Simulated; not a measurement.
# Calculations on BSiH7O2

Part 1: Relaxation

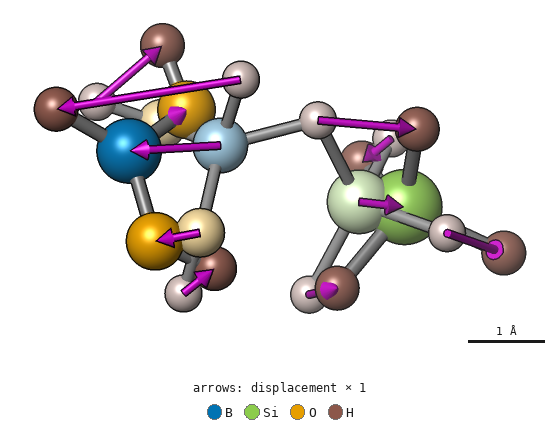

This is a relaxation of BSiH$_{7}$O$_{2}$ (started from a transition state, displaced along its imaginary mode). The starting structure is drawn faded, the final one solid; purple arrows show the displacements, at their true length. The two geometries are superimposed by the best rigid fit.

The picture is a ball-and-stick view, seen at a tilt.

Computed with an electronic-structure code, RKS PBE0-D4/def2-TZVP.

Input
```yaml
crystal:
  periodic: [false, false, false]
  atoms:
    - {symbol: B, position_ang: [-0.647159, 0.634301, 0.246506]}
    - {symbol: Si, position_ang: [1.267481, -0.666129, -0.069104]}
    - {symbol: O, position_ang: [-0.753829, 0.961461, -1.172787]}
    - {symbol: O, position_ang: [-1.516948, -0.329029, 0.860589]}
    - {symbol: H, position_ang: [0.633469, 0.631545, 0.668967]}
    - {symbol: H, position_ang: [-0.453532, 1.490539, 0.971000]}
    - {symbol: H, position_ang: [2.333351, -0.085716, -0.919298]}
    - {symbol: H, position_ang: [1.845479, -1.254908, 1.160540]}
    - {symbol: H, position_ang: [0.581360, -1.758258, -0.829714]}
    - {symbol: H, position_ang: [-1.564042, 1.486128, -1.245542]}
    - {symbol: H, position_ang: [-1.725630, -1.109733, 0.328845]}
basis:
  gaussian: {orbitals: def2-TZVP}
hamiltonian: {xc: pbe0, dispersion: d4}
relax: {f_tol: 0.005, max_steps: 200}
```

Launched with:
```bash
dft run in.yaml --threads 4 --pin off --events-out ev --progress --plain --max-ram 9574MiB
```

Atoms of which element are displaced furthest, and by how much?

Hydrogen: up to 2.49 Å, against 1.26 Å for boron.

What happened in the run?

The atom that moves furthest after the best rigid fit is H6 (2.49 Å). Largest moves by element: H 2.49 Å, B 1.26 Å, O 0.65 Å, Si 0.63 Å. Near-neighbour distances that change, for instance: B1–H5 1.349 → 3.895 Å, B1–Si2 2.336 → 4.101 Å, Si2–H5 1.622 → 1.482 Å, B1–O3 1.460 → 1.366 Å. Bonds break, among them: B1–H5 (1.35 → 3.90 Å). Among the angles between lasting bonds that change: H5–Si2–H9 129.5° → 109.7°, H5–Si2–H8 95.3° → 109.3°, O4–B1–H6 109.6° → 118.8°. Over 51 accepted moves (59 points after the start) the energy falls by 175.2 kJ/mol. The largest force component goes from 1.9 to 0.0021 eV/Å. The line search rejected the trial steps at points 12, 14, 27, 28, 31, 41, 43, 50 of the run, counted from 0.

Part 2: Relaxation

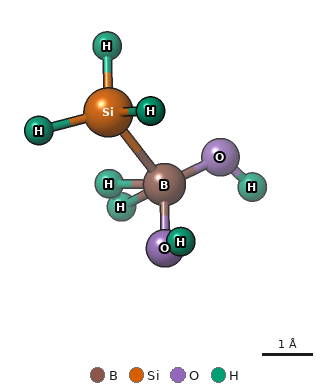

Starting structure of BSiH7O2 (started from a transition state, displaced along its imaginary mode). Style: ball-and-stick. Shown from a free direction.

Method: RKS PBE0-D4/def2-TZVP.

Input
```yaml
crystal:
  periodic: [false, false, false]
  atoms:
    - {symbol: B, position_ang: [-0.508767, 0.318236, 0.015516]}
    - {symbol: Si, position_ang: [1.248516, -0.738693, -0.129981]}
    - {symbol: O, position_ang: [-0.761674, 1.037619, -1.155555]}
    - {symbol: O, position_ang: [-1.546443, -0.261593, 0.795293]}
    - {symbol: H, position_ang: [0.288244, 1.059605, 0.908934]}
    - {symbol: H, position_ang: [-0.195009, 1.447773, 1.047726]}
    - {symbol: H, position_ang: [2.338135, -0.109804, -0.928674]}
    - {symbol: H, position_ang: [1.836425, -1.259327, 1.144730]}
    - {symbol: H, position_ang: [0.624041, -1.856771, -0.875562]}
    - {symbol: H, position_ang: [-1.602224, 1.483374, -1.228304]}
    - {symbol: H, position_ang: [-1.721245, -1.120217, 0.405877]}
basis:
  gaussian: {orbitals: def2-TZVP}
hamiltonian: {xc: pbe0, dispersion: d4}
relax: {f_tol: 0.005, max_steps: 200}
```

Run as
```bash
dft run in.yaml --threads 4 --pin off --events-out ev --progress --plain --max-ram 9574MiB
```

Where does the relaxation end?

The atom that moves furthest after the best rigid fit is H6 (2.21 Å). By element the largest moves are H 2.21 Å, O 1.26 Å, B 0.88 Å, Si 0.47 Å. Near-neighbour distances that change, for instance: B1–H6 1.562 → 4.052 Å, B1–H5 1.408 → 3.824 Å, H5–H6 0.635 → 0.748 Å, B1–O4 1.422 → 1.365 Å. Bonds break, among them: B1–H5 (1.41 → 3.82 Å). Bond angles that change, for instance: B1–Si2–H9 93.6° → 111.4°, B1–O4–H11 106.0° → 114.2°, Si2–B1–O4 116.9° → 124.1°. After 81 accepted moves (94 points after the start) the energy has fallen by 45.0 kcal/mol. The largest force component goes from 5.5 to 0.0046 eV/Å. The line search rejected the trial steps at points 15, 18, 19, 22, 42, 44, 50, 51 and more of the run, counted from 0. The forces were under the threshold at step 49 (counted from 0), but the run went on from there.

The structure at the end:

```xyz
11

B    -0.5956    0.2028   -0.8507
Si    1.1598   -0.7963   -0.5912
O    -1.1034    0.2780   -2.1073
O    -1.2920    0.8007    0.1592
H     0.1809    0.4056    2.8884
H    -0.3971    0.8005    3.1522
H     2.2596   -0.1754   -1.3787
H     1.5664   -0.7757    0.8458
H     1.0396   -2.2212   -1.0042
H    -1.9339    0.7674   -2.1371
H    -0.8842    0.7138    1.0235
```

After the run, drawn alike:

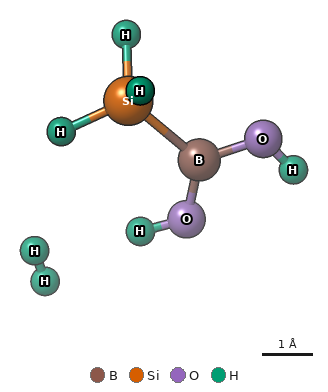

Part 3: Reaction

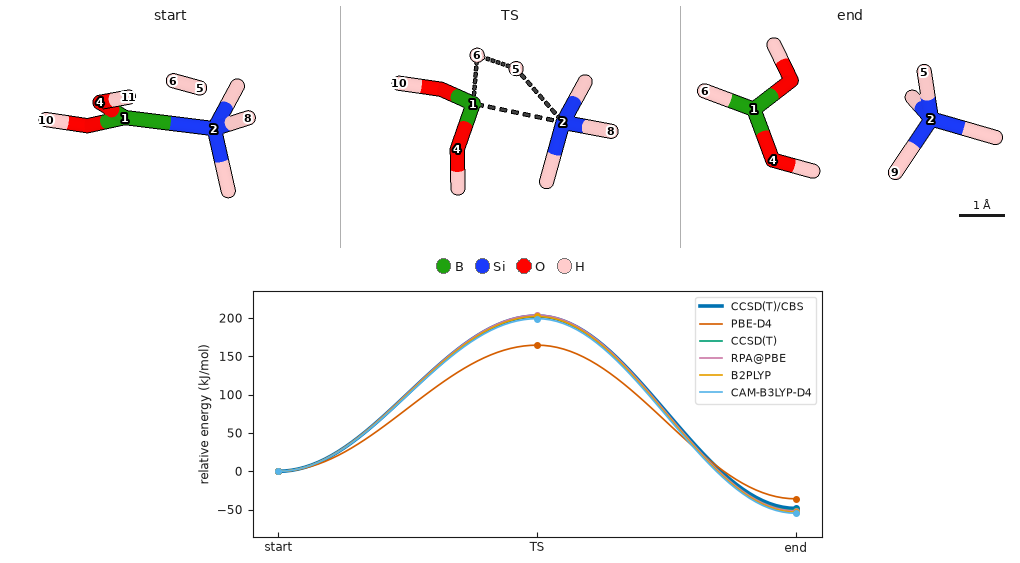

A reaction step of BSiH7O2, with its energy diagram. The picture is a stick view, seen at a tilt. Dashed sticks mark bonds that form or break.

Stationary points at PBE0-D4/def2-TZVP, single-point energies with CCSD(T)/CBS, PBE-D4, CCSD(T), RPA@PBE, B2PLYP, CAM-B3LYP-D4 (def2-TZVPP where no basis is named). The energies are electronic, without zero-point or thermal terms, and both ends are the minima reached downhill from the saddle, with any fragments still in contact. CCSD(T)/CBS stands for a frozen-core estimate: MP2 correlation extrapolated from def2-TZVPP and def2-QZVPP, CCSD(T) minus MP2 from the smaller set.

What happens, and what does it cost?

Answer. Counted by bonded pieces, the start holds H₂ + SiBH₅O₂ and the end holds BH₃O₂ + SiH₄. From the start over the saddle to the end, bonds form: B–H (4.05 → 1.35 → 1.20 Å), H–Si (3.81 → 1.95 → 1.48 Å). Bonds break: B–Si (2.04 → 2.19 → 4.10 Å), H–H (0.75 → 1.03 → 4.93 Å). The saddle has one imaginary mode, 1058i cm⁻¹. With CCSD(T)/CBS the barrier is 202.7 kJ/mol from the start and 251.1 kJ/mol from the end, and the end lies 48.5 kJ/mol below the start.

```csv
level,barrier from the start (kJ/mol),barrier from the end (kJ/mol),the end less the start (kJ/mol)
CCSD(T)/CBS,202.7,251.1,−48.5
PBE-D4,164.6,200.6,−36.0
CCSD(T),202.5,253.5,−51.0
RPA@PBE,204.0,255.6,−51.7
B2PLYP,202.1,255.3,−53.3
CAM-B3LYP-D4,199.3,254.0,−54.8
```

Against CCSD(T)/CBS, CCSD(T) comes closest on the barrier from the start (−0.1 kJ/mol) and PBE-D4 misses most (−38.0 kJ/mol).

Run times: 20 of the runs behind this (inputs of 11 atoms) took 1.3 s to 2.7 min of wall time each (median 3.7 s), on 4 threads of Arm Neoverse V2. Of these: PBE-D4/def2-TZVPP (3 runs), 1.3 to 1.5 s each; CAM-B3LYP-D4/def2-TZVPP (3 runs), 1.8 to 2.1 s each; CCSD(T)/def2-TZVPP (3 runs), 70 to 78 s each; PBE0-D4/def2-TZVP vibrational analysis (3 runs), 75 to 80 s each; PBE0-D4/def2-TZVP (2 runs), 1.7 to 2.7 min each. The times give a sense of scale, and aren't a controlled comparison. The hosts were shared, so the times are rough. The program was a development build.
